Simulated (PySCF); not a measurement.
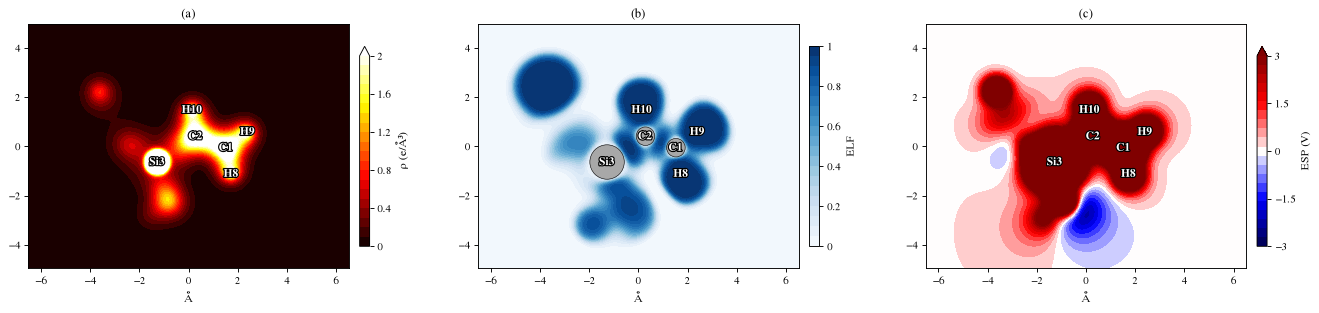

Figure 1: C₂H₁₀N₂OSi₂ (SMILES C=C[Si](N)(N)O[SiH3]). (a) total electron density; (b) electron localisation function; (c) electrostatic potential on the plane of atoms C2, C1 and H8. Grey discs cover the atomic cores in the ELF map.

Geometry: GFN2-xTB.

Computed with PySCF 2.14.0, PBE0/pcSseg-1, SCF density, gas phase, non-relativistic.

Input

```
{"job": {"kind": "nmr", "xc": "PBE0", "basis": "pcSseg-1"}, "charge": 0, "multiplicity": 1}
C     -2.058014    -0.478519    -1.758246
C     -1.072920    -0.787106    -0.932086
Si    -0.243796     0.398756     0.267259
N     -0.458827     2.017132    -0.305311
N     -0.880730     0.153549     1.850664
O      1.347773     0.035094     0.392721
Si     2.611367    -0.962102     0.474863
H     -2.460601     0.520183    -1.802313
H     -2.509671    -1.200000    -2.423536
H     -0.705901    -1.806307    -0.926134
H     -0.098825     2.769880     0.260217
H     -0.259979     2.204547    -1.274740
H     -1.823400     0.447243     2.040581
H     -0.286157     0.344171     2.639965
H      2.849659    -1.512187    -0.861009
H      3.710386    -0.101207     0.912591
H      2.332636    -2.031098     1.434604
```

Command:

```sh
OMP_NUM_THREADS=1 python probes_run.py task.json out
```

**Describe what can be read from this map.**

The section cuts through C, Si and H sites. C–C (1.32 Å): ρ is about 2.3 e/Å³ halfway; the ELF peaks at about 0.90 between the atoms (a multiple bond). C–Si (1.88 Å): ρ is about 0.97 e/Å³ halfway; the ELF peaks at about 1 between the atoms (a shared electron pair). C–H (1.08 Å): ρ is about 2 e/Å³ halfway; the ELF climbs to about 1 towards the hydrogen, as it does in any bond to H; an ordinary covalent bond to hydrogen. The ELF also peaks beside N4, away from the bonds: lone-pair regions. Outside the dense part of the molecule the potential is most negative (−2.2 V) near N4, which lies off the plane.

Timing: the PBE0/pcSseg-1 NMR shielding run behind this (17 atoms in its input) took 67 s of wall time on one thread of Arm Neoverse N1, with a peak memory of 0.83 GiB. The host was shared with other jobs, which can slow a run.
